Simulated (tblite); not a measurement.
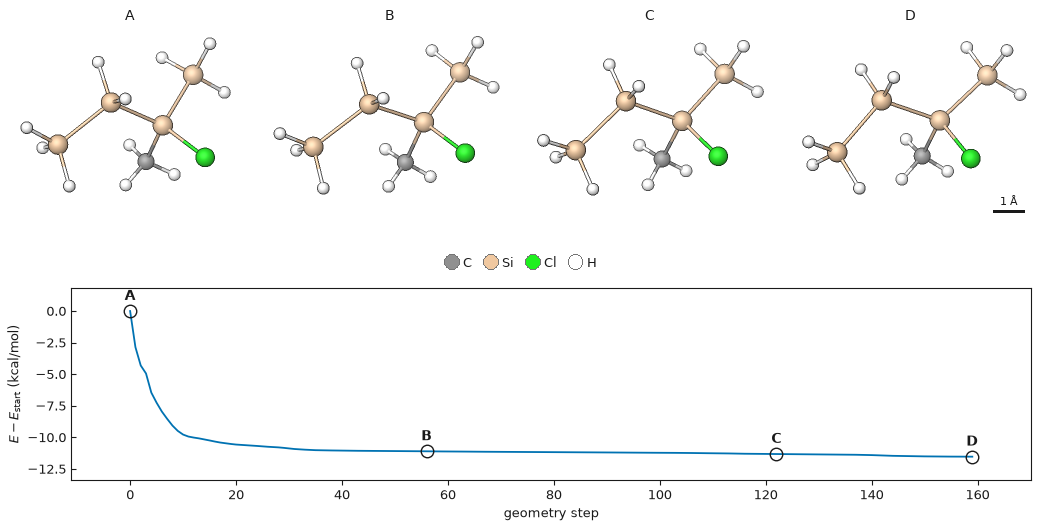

Frames of a relaxation of CH$_{11}$ClSi$_{4}$, marked on the history of the run. A ball-and-stick model, seen at a tilt.

Theory: tblite 0.8.0, GFN2-xTB geometry optimisation, gas phase. 

> What happens along the run?

The atom that moves furthest after the best rigid fit is an H atom (0.91 Å). By element the largest moves are H 0.91 Å, Cl 0.47 Å, Si 0.47 Å, C 0.33 Å. Some distances before and after: Si–Si 2.234 → 2.343 Å, Si–Si 2.233 → 2.324 Å, C–Si 1.867 → 1.916 Å, C–H 1.129 → 1.087 Å. Among the angles between lasting bonds that change: Si–Si–Si 111.3° → 124.1°, Cl–Si–Si 112.0° → 105.0°, Si–Si–H 107.7° → 114.6°. Among other motions, groups turn about Si–Si by about 30°. Over 159 geometry steps the energy falls by 11.5 kcal/mol. From step 0 to 56: an H atom moves most (0.43 Å), energy −11.1 kcal/mol. From step 56 to 122: an H atom moves most (0.46 Å), energy −0.21 kcal/mol. From step 122 to 159: H atoms move most (0.45 Å), energy −0.21 kcal/mol.

```tsv
step	E − E(0), kcal/mol
0	0.00
1	-2.86
2	-4.31
3	-4.94
4	-6.46
5	-7.26
6	-7.96
7	-8.54
8	-9.07
9	-9.49
10	-9.78
18	-10.47
26	-10.74
34	-11.00
41	-11.06
49	-11.08
57	-11.11
65	-11.14
73	-11.15
81	-11.17
88	-11.19
96	-11.21
104	-11.23
112	-11.27
120	-11.31
128	-11.34
135	-11.37
143	-11.46
151	-11.51
159	-11.53
```

A run of the GFN2-xTB geometry optimisation behind this (17 atoms in its input) took 2.3 s on one thread of Intel Xeon at 2.7 GHz, with a peak memory of 0.18 GiB. The host was shared with other jobs, which can slow a run.
